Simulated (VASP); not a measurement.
**Geometry relaxation of WC6O6 (part 3 of 3)**

Continued. System: WC6O6 (13 atoms in the cell). Method: Kohn-Sham DFT of a periodic cell, r2SCAN, VASP PAW PBE potentials, recommended, no spin polarisation (VASP 6.6.1); cutoff 520 eV, 1×1×1 k-mesh, Gaussian smearing of 0.01 eV. 

Geometry of the input (Å; fractional positions):
```
15.0000  0.0000  0.0000
0.0000  15.3000  0.0000
0.0000  0.0000  15.6000
W  0.5000  0.5000  0.5000
C  0.6373  0.5000  0.5000
C  0.3627  0.5000  0.5000
C  0.5000  0.6346  0.5000
C  0.5000  0.3654  0.5000
C  0.5000  0.5000  0.6321
C  0.5000  0.5000  0.3679
O  0.7140  0.5000  0.5000
O  0.2860  0.5000  0.5000
O  0.5000  0.7098  0.5000
O  0.5000  0.2902  0.5000
O  0.5000  0.5000  0.7058
O  0.5000  0.5000  0.2942
```

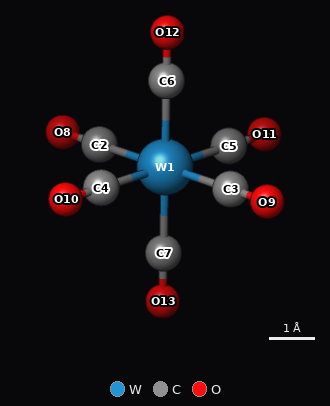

Figure 1. The geometry at step 2 of the log (ball-and-stick view of the molecule without its box, seen at a tilt; atoms are numbered from 1 in the order of the input).

Parts of OUTCAR, continued:
```
  FORCE on cell =-STRESS in cart. coord.  units (eV):
  Direction    XX          YY          ZZ          XY          YZ          ZX
  --------------------------------------------------------------------------------------
  -------------------------------------------------------------------------------------
  Total       -1.3437430     -1.3309110     -1.3353549      0.0000000      0.0000000      0.0000000
  in kB       -0.6013392     -0.5955968     -0.5975854      0.0000000      0.0000000      0.0000000
  external PRESSURE =      -0.5981738 kB  Pullay stress =       0.0000000 kB

 VOLUME and BASIS-vectors are now :
 -----------------------------------------------------------------------------
  energy-cutoff  :      520.00
  volume of cell :     3580.20
      direct lattice vectors                 reciprocal lattice vectors
    15.000000000  0.000000000  0.000000000     0.066666667  0.000000000  0.000000000
     0.000000000 15.300000000  0.000000000     0.000000000  0.065359477  0.000000000
     0.000000000  0.000000000 15.600000000     0.000000000  0.000000000  0.064102564

 POSITION                                       TOTAL-FORCE (eV/Angst)
 -----------------------------------------------------------------------------------
      7.50000      7.65000      7.80000         0.000000      0.000000      0.000000
      9.55833      7.65000      7.80000        -0.045396      0.000000      0.000000
      5.44167      7.65000      7.80000         0.045396     -0.000000      0.000000
      7.50000      9.70832      7.80000        -0.000000     -0.048635     -0.000000
      7.50000      5.59168      7.80000         0.000000      0.048635      0.000000
      7.50000      7.65000      9.85833         0.000000      0.000000     -0.046889
      7.50000      7.65000      5.74167         0.000000      0.000000      0.046889
     10.71058      7.65000      7.80000        -0.137897      0.000000      0.000000
      4.28942      7.65000      7.80000         0.137897      0.000000      0.000000
      7.50000     10.86055      7.80000         0.000000     -0.141067     -0.000000
      7.50000      4.43945      7.80000         0.000000      0.141067      0.000000
      7.50000      7.65000     11.01056         0.000000      0.000000     -0.139385
      7.50000      7.65000      4.58944         0.000000      0.000000      0.139385
 -----------------------------------------------------------------------------------
    total drift:                                0.000000      0.000000     -0.000000

  FREE ENERGIE OF THE ION-ELECTRON SYSTEM (eV)
  ---------------------------------------------------
  free  energy   TOTEN  =      -155.3629007513 eV

  energy  without entropy=     -155.3629007513  energy(sigma->0) =     -155.36290075

--------------------------------------- Ionic step        4  -------------------------------------------

 number of electron      73.9999994 magnetization

------------------------ aborting loop because EDIFF is reached ----------------------------------------

  FORCE on cell =-STRESS in cart. coord.  units (eV):
  Direction    XX          YY          ZZ          XY          YZ          ZX
  --------------------------------------------------------------------------------------
  -------------------------------------------------------------------------------------
  Total       -0.8347415     -0.8046180     -0.8180175     -0.0000000      0.0000000      0.0000000
  in kB       -0.3735556     -0.3600751     -0.3660715     -0.0000000      0.0000000      0.0000000
  external PRESSURE =      -0.3665674 kB  Pullay stress =       0.0000000 kB

 VOLUME and BASIS-vectors are now :
 -----------------------------------------------------------------------------
  energy-cutoff  :      520.00
  volume of cell :     3580.20
      direct lattice vectors                 reciprocal lattice vectors
    15.000000000  0.000000000  0.000000000     0.066666667  0.000000000  0.000000000
     0.000000000 15.300000000  0.000000000     0.000000000  0.065359477  0.000000000
     0.000000000  0.000000000 15.600000000     0.000000000  0.000000000  0.064102564

 POSITION                                       TOTAL-FORCE (eV/Angst)
 -----------------------------------------------------------------------------------
      7.50000      7.65000      7.80000         0.000000      0.000000      0.000000
      9.55418      7.65000      7.80000        -0.021683      0.000000      0.000000
      5.44582      7.65000      7.80000         0.021683     -0.000000      0.000000
      7.50000      9.70403      7.80000         0.000000     -0.024371     -0.000000
      7.50000      5.59597      7.80000         0.000000      0.024371      0.000000
      7.50000      7.65000      9.85412         0.000000      0.000000     -0.023799
      7.50000      7.65000      5.74588         0.000000      0.000000      0.023799
     10.70592      7.65000      7.80000        -0.073523      0.000000      0.000000
      4.29408      7.65000      7.80000         0.073523      0.000000      0.000000
      7.50000     10.85574      7.80000         0.000000     -0.074878      0.000000
      7.50000      4.44426      7.80000         0.000000      0.074878     -0.000000
      7.50000      7.65000     11.00583         0.000000      0.000000     -0.074273
      7.50000      7.65000      4.59417         0.000000     -0.000000      0.074273
 -----------------------------------------------------------------------------------
    total drift:                                0.000000      0.000000      0.000000

  FREE ENERGIE OF THE ION-ELECTRON SYSTEM (eV)
  ---------------------------------------------------
  free  energy   TOTEN  =      -155.3668471347 eV

  energy  without entropy=     -155.3668471347  energy(sigma->0) =     -155.36684713

--------------------------------------- Ionic step        5  -------------------------------------------

 number of electron      74.0000001 magnetization

 Free energy of the ion-electron system (eV)
  ---------------------------------------------------
  ext. energy  EPLUGINS =         0.00000000
  ---------------------------------------------------
  free energy    TOTEN  =      -155.36830360 eV

  energy without entropy =     -155.36830360  energy(sigma->0) =     -155.36830360

 E-fermi :  -6.2086     XC(G=0):  -0.6197     alpha+bet : -0.3741

 val. band max:       -6.3487785116   @ k =   0.0000   0.0000   0.0000
 cond. band min:      -2.5368898669   @ k =   0.0000   0.0000   0.0000
 fundamental gap:      3.8118886447
 Fermi energy:        -6.2085519108

 k-point     1 :       0.0000    0.0000    0.0000
  band No.  band energies     occupation
      1     -79.8456      2.00000
      2     -43.6237      2.00000
      3     -43.6232      2.00000
      4     -43.6231      2.00000
      5     -30.1779      2.00000
      6     -30.1592      2.00000
      7     -30.1586      2.00000
      8     -30.1583      2.00000
      9     -30.1552      2.00000
     10     -30.1547      2.00000
     11     -15.8710      2.00000
     12     -14.7479      2.00000
     13     -14.7479      2.00000
     14     -14.4533      2.00000
     15     -14.4532      2.00000
     16     -14.4527      2.00000
     17     -12.7259      2.00000
     18     -12.1013      2.00000
     19     -12.1010      2.00000
     20     -12.1009      2.00000
     21     -12.0921      2.00000
     22     -12.0917      2.00000
     23     -11.8909      2.00000
     24     -11.8908      2.00000
     25     -11.8907      2.00000
     26     -11.6557      2.00000
     27     -11.6556      2.00000
     28     -11.6554      2.00000
     29     -11.5090      2.00000
     30     -11.5090      2.00000
     31     -11.5087      2.00000
     32     -10.4376      2.00000
     33     -10.4376      2.00000
     34     -10.4372      2.00000
     35      -6.3492      2.00000
     36      -6.3489      2.00000
     37      -6.3488      2.00000
     38      -2.5369      0.00000
     39      -2.5369      0.00000
     40      -2.5368      0.00000
     41      -1.9413      0.00000
     42      -1.9411      0.00000
     43      -1.9408      0.00000
     44      -0.7369      0.00000

------------------------ aborting loop because EDIFF is reached ----------------------------------------

  FORCE on cell =-STRESS in cart. coord.  units (eV):
  Direction    XX          YY          ZZ          XY          YZ          ZX
  --------------------------------------------------------------------------------------
  -------------------------------------------------------------------------------------
  Total       -0.3244042     -0.2765650     -0.2993762     -0.0000000      0.0000000      0.0000000
  in kB       -0.1451743     -0.1237658     -0.1339740     -0.0000000      0.0000000      0.0000000
  external PRESSURE =      -0.1343047 kB  Pullay stress =       0.0000000 kB

 VOLUME and BASIS-vectors are now :
 -----------------------------------------------------------------------------
  energy-cutoff  :      520.00
  volume of cell :     3580.20
      direct lattice vectors                 reciprocal lattice vectors
    15.000000000  0.000000000  0.000000000     0.066666667  0.000000000  0.000000000
     0.000000000 15.300000000  0.000000000     0.000000000  0.065359477  0.000000000
     0.000000000  0.000000000 15.600000000     0.000000000  0.000000000  0.064102564

 POSITION                                       TOTAL-FORCE (eV/Angst)
 -----------------------------------------------------------------------------------
      7.50000      7.65000      7.80000         0.000000      0.000000      0.000000
      9.55008      7.65000      7.80000         0.003169      0.000000     -0.000000
      5.44992      7.65000      7.80000        -0.003169     -0.000000      0.000000
      7.50000      9.69979      7.80000         0.000000      0.001242      0.000000
      7.50000      5.60021      7.80000         0.000000     -0.001242      0.000000
      7.50000      7.65000      9.84996        -0.000000      0.000000      0.000732
      7.50000      7.65000      5.75004         0.000000      0.000000     -0.000732
     10.70132      7.65000      7.80000        -0.009659     -0.000000      0.000000
      4.29868      7.65000      7.80000         0.009659     -0.000000     -0.000000
      7.50000     10.85098      7.80000         0.000000     -0.007983     -0.000000
      7.50000      4.44902      7.80000         0.000000      0.007983      0.000000
      7.50000      7.65000     11.00115         0.000000      0.000000     -0.008660
      7.50000      7.65000      4.59885         0.000000      0.000000      0.008660
 -----------------------------------------------------------------------------------
    total drift:                                0.000000      0.000000      0.000000

  FREE ENERGIE OF THE ION-ELECTRON SYSTEM (eV)
  ---------------------------------------------------
  free  energy   TOTEN  =      -155.3683036009 eV

  energy  without entropy=     -155.3683036009  energy(sigma->0) =     -155.36830360

 reached required accuracy - stopping structural energy minimisation
```

CONTCAR:
```
WC6O6
   1.00000000000000
    15.0000000000000000    0.0000000000000000    0.0000000000000000
     0.0000000000000000   15.3000000000000007    0.0000000000000000
     0.0000000000000000    0.0000000000000000   15.5999999999999996
  W               C               O
     1     6     6
Direct
     0.5000000000000000    0.5000000000000000    0.5000000000000000
     0.6366722720146869    0.5000000000000000    0.5000000000000000
     0.3633277279853133    0.5000000000000000    0.5000000000000000
     0.5000000000000000    0.6339732522514792    0.5000000000000000
     0.5000000000000000    0.3660267477485207    0.5000000000000000
     0.5000000000000000    0.5000000000000000    0.6314077068761760
     0.5000000000000000    0.5000000000000000    0.3685922931238241
     0.7134216101682659    0.5000000000000000    0.5000000000000000
     0.2865783898317341    0.5000000000000000    0.5000000000000000
     0.5000000000000000    0.7092143791215085    0.5000000000000000
     0.5000000000000000    0.2907856208784914    0.5000000000000000
     0.5000000000000000    0.5000000000000000    0.7052017885910726
     0.5000000000000000    0.5000000000000000    0.2947982114089273

  0.00000000E+00  0.00000000E+00  0.00000000E+00
  0.00000000E+00  0.00000000E+00  0.00000000E+00
  0.00000000E+00  0.00000000E+00  0.00000000E+00
  0.00000000E+00  0.00000000E+00  0.00000000E+00
  0.00000000E+00  0.00000000E+00  0.00000000E+00
  0.00000000E+00  0.00000000E+00  0.00000000E+00
  0.00000000E+00  0.00000000E+00  0.00000000E+00
  0.00000000E+00  0.00000000E+00  0.00000000E+00
  0.00000000E+00  0.00000000E+00  0.00000000E+00
  0.00000000E+00  0.00000000E+00  0.00000000E+00
  0.00000000E+00  0.00000000E+00  0.00000000E+00
  0.00000000E+00  0.00000000E+00  0.00000000E+00
  0.00000000E+00  0.00000000E+00  0.00000000E+00
```

Trajectory as extended XYZ (Å, eV, eV/Å), 5 frames, from step=0 to step=4:
```
13
Lattice="15.0000 0.0000 0.0000 0.0000 15.3000 0.0000 0.0000 0.0000 15.6000" Properties=species:S:1:pos:R:3:forces:R:3 step=0 energy=-155.36107
W     7.5000    7.6500    7.8000    0.0000   0.0000   0.0000
C     9.5600    7.6500    7.8000   -0.3265   0.0000   0.0000
C     5.4400    7.6500    7.8000    0.3265   0.0000   0.0000
C     7.5000    9.7100    7.8000    0.0000  -0.3284   0.0000
C     7.5000    5.5900    7.8000    0.0000   0.3284   0.0000
C     7.5000    7.6500    9.8600    0.0000   0.0000  -0.3268
C     7.5000    7.6500    5.7400    0.0000   0.0000   0.3268
O    10.7100    7.6500    7.8000    0.1127   0.0000   0.0000
O     4.2900    7.6500    7.8000   -0.1127   0.0000   0.0000
O     7.5000   10.8600    7.8000    0.0000   0.1078   0.0000
O     7.5000    4.4400    7.8000    0.0000  -0.1078   0.0000
O     7.5000    7.6500   11.0100    0.0000   0.0000   0.1097
O     7.5000    7.6500    4.5900    0.0000   0.0000  -0.1097
13
Lattice="15.0000 0.0000 0.0000 0.0000 15.3000 0.0000 0.0000 0.0000 15.6000" Properties=species:S:1:pos:R:3:forces:R:3 step=1 energy=-155.23866
W     7.5000    7.6500    7.8000    0.0000   0.0000   0.0000
C     9.5442    7.6500    7.8000    2.1826   0.0000   0.0000
C     5.4558    7.6500    7.8000   -2.1826   0.0000   0.0000
C     7.5000    9.6942    7.8000    0.0000   2.1710   0.0000
C     7.5000    5.6058    7.8000    0.0000  -2.1710   0.0000
C     7.5000    7.6500    9.8442    0.0000   0.0000   2.1746
C     7.5000    7.6500    5.7558    0.0000   0.0000  -2.1746
O    10.7154    7.6500    7.8000   -2.0967   0.0000   0.0000
O     4.2846    7.6500    7.8000    2.0967   0.0000   0.0000
O     7.5000   10.8652    7.8000    0.0000  -2.0864   0.0000
O     7.5000    4.4348    7.8000    0.0000   2.0864   0.0000
O     7.5000    7.6500   11.0153    0.0000   0.0000  -2.0865
O     7.5000    7.6500    4.5847    0.0000   0.0000   2.0865
13
Lattice="15.0000 0.0000 0.0000 0.0000 15.3000 0.0000 0.0000 0.0000 15.6000" Properties=species:S:1:pos:R:3:forces:R:3 step=2 energy=-155.36290
W     7.5000    7.6500    7.8000    0.0000   0.0000   0.0000
C     9.5583    7.6500    7.8000   -0.0454   0.0000   0.0000
C     5.4417    7.6500    7.8000    0.0454   0.0000   0.0000
C     7.5000    9.7083    7.8000    0.0000  -0.0486   0.0000
C     7.5000    5.5917    7.8000    0.0000   0.0486   0.0000
C     7.5000    7.6500    9.8583    0.0000   0.0000  -0.0469
C     7.5000    7.6500    5.7417    0.0000   0.0000   0.0469
O    10.7106    7.6500    7.8000   -0.1379   0.0000   0.0000
O     4.2894    7.6500    7.8000    0.1379   0.0000   0.0000
O     7.5000   10.8606    7.8000    0.0000  -0.1411   0.0000
O     7.5000    4.4394    7.8000    0.0000   0.1411   0.0000
O     7.5000    7.6500   11.0106    0.0000   0.0000  -0.1394
O     7.5000    7.6500    4.5894    0.0000   0.0000   0.1394
13
Lattice="15.0000 0.0000 0.0000 0.0000 15.3000 0.0000 0.0000 0.0000 15.6000" Properties=species:S:1:pos:R:3:forces:R:3 step=3 energy=-155.36685
W     7.5000    7.6500    7.8000    0.0000   0.0000   0.0000
C     9.5542    7.6500    7.8000   -0.0217   0.0000   0.0000
C     5.4458    7.6500    7.8000    0.0217   0.0000   0.0000
C     7.5000    9.7040    7.8000    0.0000  -0.0244   0.0000
C     7.5000    5.5960    7.8000    0.0000   0.0244   0.0000
C     7.5000    7.6500    9.8541    0.0000   0.0000  -0.0238
C     7.5000    7.6500    5.7459    0.0000   0.0000   0.0238
O    10.7059    7.6500    7.8000   -0.0735   0.0000   0.0000
O     4.2941    7.6500    7.8000    0.0735   0.0000   0.0000
O     7.5000   10.8557    7.8000    0.0000  -0.0749   0.0000
O     7.5000    4.4443    7.8000    0.0000   0.0749   0.0000
O     7.5000    7.6500   11.0058    0.0000   0.0000  -0.0743
O     7.5000    7.6500    4.5942    0.0000   0.0000   0.0743
13
Lattice="15.0000 0.0000 0.0000 0.0000 15.3000 0.0000 0.0000 0.0000 15.6000" Properties=species:S:1:pos:R:3:forces:R:3 step=4 energy=-155.36830
W     7.5000    7.6500    7.8000    0.0000   0.0000   0.0000
C     9.5501    7.6500    7.8000    0.0032   0.0000   0.0000
C     5.4499    7.6500    7.8000   -0.0032   0.0000   0.0000
C     7.5000    9.6998    7.8000    0.0000   0.0012   0.0000
C     7.5000    5.6002    7.8000    0.0000  -0.0012   0.0000
C     7.5000    7.6500    9.8500    0.0000   0.0000   0.0007
C     7.5000    7.6500    5.7500    0.0000   0.0000  -0.0007
O    10.7013    7.6500    7.8000   -0.0097   0.0000   0.0000
O     4.2987    7.6500    7.8000    0.0097   0.0000   0.0000
O     7.5000   10.8510    7.8000    0.0000  -0.0080   0.0000
O     7.5000    4.4490    7.8000    0.0000   0.0080   0.0000
O     7.5000    7.6500   11.0011    0.0000   0.0000  -0.0087
O     7.5000    7.6500    4.5989    0.0000   0.0000   0.0087
```

Run time: the r2SCAN relaxation behind this (13 atoms in its input) took 35 min of wall time on 4 MPI ranks of Intel Xeon 6975P-C (Granite Rapids). Launch command: `mpirun -np 4 vasp_gam > vasp.out`. The host was shared with other jobs.
